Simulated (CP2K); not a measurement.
**C2H5NOS (SMILES OC1NCS1) at PM6**

What is the vertical electron affinity of C2H5NOS at PM6? 

The calculation is run with CP2K 2026.2.

2 further runs of the same task are left out: 1 that didn't finish, 1 set aside as unsound or not needed.

## (1) The molecule

C2H5NOS has 10 atoms, charge 0, and is taken as a singlet. As SMILES, `OC1NCS1`. The coordinates come from a GFN2-xTB relaxation. This is one conformer, not always the lowest.

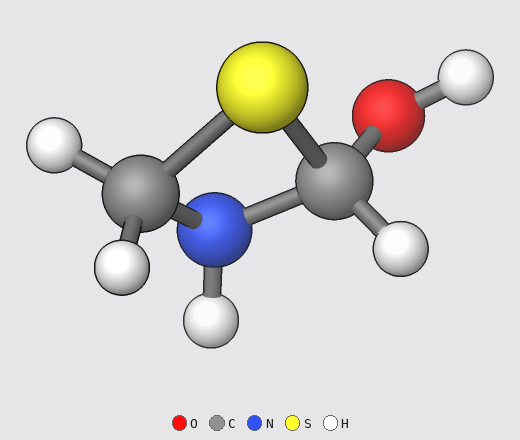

Viewed from a chosen angle; oxygen red, carbon grey, nitrogen blue, sulfur yellow, hydrogen white.

## (2) The energy at PM6

molecule.xyz reads:

```xyz
10

O     -1.947220     0.346030    -0.040940
C     -0.676020     0.064030    -0.460700
N      0.038790    -0.691340     0.523610
C      1.282690     0.042860     0.553420
S      0.572180     1.448080    -0.371110
H     -2.396760     0.916450    -0.674970
H     -0.667330    -0.342780    -1.490680
H      0.081490    -1.693220     0.398830
H      1.595470     0.312530     1.563430
H      2.116710    -0.402640    -0.000900
```

molecule.inp reads:

```
&GLOBAL
   PROJECT molecule
   RUN_TYPE ENERGY
   PRINT_LEVEL MEDIUM
&END GLOBAL

&FORCE_EVAL
   METHOD Quickstep
   &DFT
      CHARGE 0
      MULTIPLICITY 1
      &QS
         METHOD PM6
         EPS_DEFAULT 1.0E-10
         &SE
            &COULOMB
               CUTOFF [angstrom] 50
               RC_RANGE [angstrom] 0
            &END COULOMB
            &EXCHANGE
               CUTOFF [angstrom] 50
               RC_RANGE [angstrom] 0
            &END EXCHANGE
         &END SE
      &END QS
      &POISSON
         PERIODIC NONE
         POISSON_SOLVER ANALYTIC
      &END POISSON
      &SCF
         SCF_GUESS ATOMIC
         EPS_SCF 1.0E-06
         MAX_SCF 80
         &DIAGONALIZATION
            ALGORITHM STANDARD
         &END DIAGONALIZATION
         &MIXING
            METHOD DIRECT_P_MIXING
            ALPHA 0.4
         &END MIXING
      &END SCF
      &PRINT
         &MOMENTS
            PERIODIC F
            REFERENCE COM
            MAX_MOMENT 1
         &END MOMENTS
         &MO ON
            ENERGIES T
            OCCUPATION_NUMBERS T
            NDIGITS 6
            &EACH
               QS_SCF 0
            &END EACH
            ADD_LAST NUMERIC
         &END MO
         &HIRSHFELD OFF
         &END HIRSHFELD
      &END PRINT
   &END DFT
   &SUBSYS
      &CELL
         ABC [angstrom] 14.5 13.1 13.1
         PERIODIC NONE
      &END CELL
      &TOPOLOGY
         COORD_FILE_NAME molecule.xyz
         COORD_FILE_FORMAT XYZ
         &CENTER_COORDINATES
         &END CENTER_COORDINATES
      &END TOPOLOGY
   &END SUBSYS
&END FORCE_EVAL
```

Run with:

```console
$ OMP_NUM_THREADS=1 cp2k.psmp molecule.inp > molecule.out
```

Output:

```text
CP2K| version string:                                       CP2K version 2026.2
[...]
 GLOBAL| Method name                                                        CP2K
[...]
 GLOBAL| Run type                                                         ENERGY
[...]
                             - Atoms:                                         10
[...]
                             - Spherical basis functions:                     30
[...]
 Number of electrons:                                                         30
[...]
     1 P_Mix/Diag. 0.40E+00    0.0     0.80441729       -28.0486122975 -2.80E+01
[...]
    24 DIIS/Diag.  0.36E-06    0.0     0.00000078       -35.1884475198 -8.53E-14
  *** SCF run converged in    24 steps ***
  Core-core repulsion energy [eV]:                           2325.48570009773584
  Core Hamiltonian energy [eV]:                             -1544.27220094013978
  Two-electron integral energy [eV]:                        -3477.47970386831321
  Electronic energy [eV]:                                   -3283.01205287429639
  Total energy [eV]:                                         -957.52635277656043
  Atomic reference energy [eV]:                               956.93963843698168
  Heat of formation [kcal/mol]:                               -13.52995516349407
[...]
 SE_DIPOLE| Moment [Debye]         -0.99487769       1.37451801       2.16752801
 SE_DIPOLE| Derivative [a.u.]       0.00000000       0.00000000       0.00000000
 ENERGY| Total FORCE_EVAL ( QS ) energy [hartree]            -35.188447519763116
[...]
```

Run time: 0.42 s. Hardware: 1 thread of Arm Neoverse N1, shared host; peak memory 0.14 GiB.

## (3) The doublet anion

molecule.xyz is that of step 2.

mol.inp reads:

```
&GLOBAL
  PROJECT_NAME mol
  RUN_TYPE ENERGY
  PRINT_LEVEL MEDIUM
&END

&FORCE_EVAL
  METHOD Quickstep
  &DFT
    CHARGE -1
    MULTIPLICITY 2
    SPIN_POLARIZED T
    &QS
      METHOD PM6
      EPS_DEFAULT 1.0E-10
      &SE
        &COULOMB
          CUTOFF [angstrom] 50
          RC_RANGE [angstrom] 0
        &END
        &EXCHANGE
          CUTOFF [angstrom] 50
          RC_RANGE [angstrom] 0
        &END
      &END
    &END
    &POISSON
      PERIODIC NONE
      POISSON_SOLVER ANALYTIC
    &END
    &SCF
      SCF_GUESS ATOMIC
      EPS_SCF 1.0E-06
      MAX_SCF 50
      &OT
        MINIMIZER DIIS
        PRECONDITIONER FULL_ALL
      &END
      &OUTER_SCF
        EPS_SCF 1.0E-06
        MAX_SCF 5
      &END
    &END
    &PRINT
      &MOMENTS
        PERIODIC F
        REFERENCE COM
        MAX_MOMENT 1
      &END
      &MO_CUBES
        NLUMO 3
        NHOMO -1
        WRITE_CUBE F
      &END
      &HIRSHFELD OFF
      &END
    &END
  &END
  &SUBSYS
    &CELL
      ABC 14.5 13.1 13.1
      PERIODIC NONE
    &END
    &TOPOLOGY
      COORD_FILE_NAME molecule.xyz
      COORD_FILE_FORMAT XYZ
      &CENTER_COORDINATES
      &END
    &END
  &END
&END
```

Run with:

```console
$ OMP_NUM_THREADS=1 cp2k.psmp -i mol.inp > mol.out 2>&1
```

Output:

```text
CP2K| version string:                                       CP2K version 2026.2
[...]
 GLOBAL| Method name                                                        CP2K
[...]
 GLOBAL| Run type                                                         ENERGY
[...]
                             - Atoms:                                         10
[...]
                             - Spherical basis functions:                     30
[...]
 Number of electrons:                                                         16
[...]
     1 OT DIIS     0.15E+00    0.0     0.17878734       -29.3231149637 -2.93E+01
[...]
    39 OT DIIS     0.15E+00    0.0     0.00000097       -35.2381865124 -8.12E-10
  *** SCF run converged in    39 steps ***
  Core-core repulsion energy [eV]:                           2325.48570009773584
  Core Hamiltonian energy [eV]:                             -1581.19822311395933
  Two-electron integral energy [eV]:                        -3406.33459316488825
  Electronic energy [eV]:                                   -3284.36551969640368
  Total energy [eV]:                                         -958.87981959866750
  Atomic reference energy [eV]:                               956.93963843698168
  Heat of formation [kcal/mol]:                               -44.74164402647739
[...]
 SE_DIPOLE| Moment [Debye]          1.06462360       4.66284442       1.15421373
 SE_DIPOLE| Derivative [a.u.]       0.00000000       0.00000000       0.00000000
 *** WARNING in qs_scf_post_se.F:140 :: Printing of MO cube files not ***
 *** implemented for Semi-Empirical method.                           ***
 ENERGY| Total FORCE_EVAL ( QS ) energy [hartree]            -35.238186512430367
[...]
```

Wall time 2.4 s (1 thread of Arm Neoverse N1, shared host); peak memory 0.14 GiB.

## (4) Results

At PM6:

| quantity | value |
| --- | --- |
| singlet C2H5NOS: total energy | -35.18845 Eh |
| singlet C2H5NOS: dipole moment | 2.75 D |
| singlet C2H5NOS: HOMO energy | -9.21 eV |
| singlet C2H5NOS: heat of formation | -13.5 kcal/mol |
| doublet anion: total energy | -35.23819 Eh |
| doublet anion: heat of formation | -44.7 kcal/mol |
| vertical electron affinity (to the doublet anion) | 1.353 eV |

In words: At fixed nuclei the extra electron is bound by 1.35 eV (31 kcal/mol). A minimal valence basis can't be trusted even for the sign of an electron affinity.
